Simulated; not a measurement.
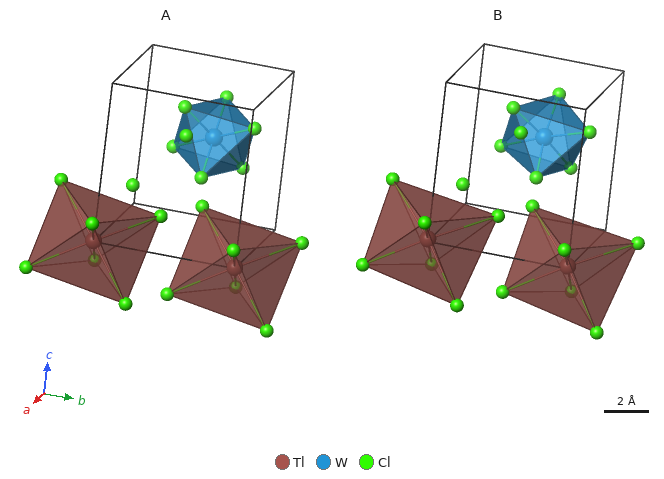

Two geometries of crystalline TlWCl6 (a generated structure, set up in P1) (coarse preliminary run), drawn at one scale. One is the start of a relaxation, the other its converged end. Style: polyhedral. Shown: the cell of the calculation, reduced to other axes, slightly off an axis. Lengths and directions refer to the drawn axes.

These are results of DFT PBE, scalar-relativistic, plane waves, PAW, not measurements. Set-up: plane-wave cutoff 420 eV; k-point mesh 6 × 6 × 6; occupations gaussian; smearing width 0.2 eV; collinear spin; cell and atoms relaxed; force threshold 0.025 eV/Å; at most 60 steps.

> Which one is relaxed?

Structure A is the relaxed one. The largest move relative to the cell is that of a Cl atom, 0.28 Å roughly along [−2 −3 1]. Largest moves by element: Cl 0.28 Å, Tl 0.10 Å, W 0.08 Å. The volume changes by −0.2 %, with a 6.787 → 6.835 Å (+0.7 %), b 6.826 → 6.909 Å (+1.2 %), c 7.409 → 7.384 Å (−0.3 %), α 91.2° → 90.5°, β 116.1° → 116.3°, γ 118.7° → 120.1°. Near-neighbour distances that change, for instance: Cl–W 2.551 → 2.344 Å, Cl–W 2.470 → 2.343 Å, Cl–Tl 3.221 → 3.330 Å, Cl–Tl 3.248 → 3.349 Å. Bond angles that change, for instance: Cl–W–Cl 98.0° → 90.5°, Cl–W–Cl 172.4° → 179.7°, Cl–W–Cl 173.3° → 179.9°. The space group stays P1 (No. 1). The energy falls by 73.0 meV per atom in 3 accepted moves (4 points after the start). Largest force component: 1.5 eV/Å at the start, 0.02 eV/Å at the end. The pressure goes from −2.11 to −0.07 GPa. The SCF was repeated once at an unchanged geometry on a basis and grid sized afresh for the cell, which shifted the energy by less than 0.05 meV per atom at most. The run took 5.4 min on 4 threads of Intel(R) Xeon(R) Platinum 8259CL CPU @ 2.50GHz (Skylake/Cascade Lake) (shared host), peak memory 2 GiB.
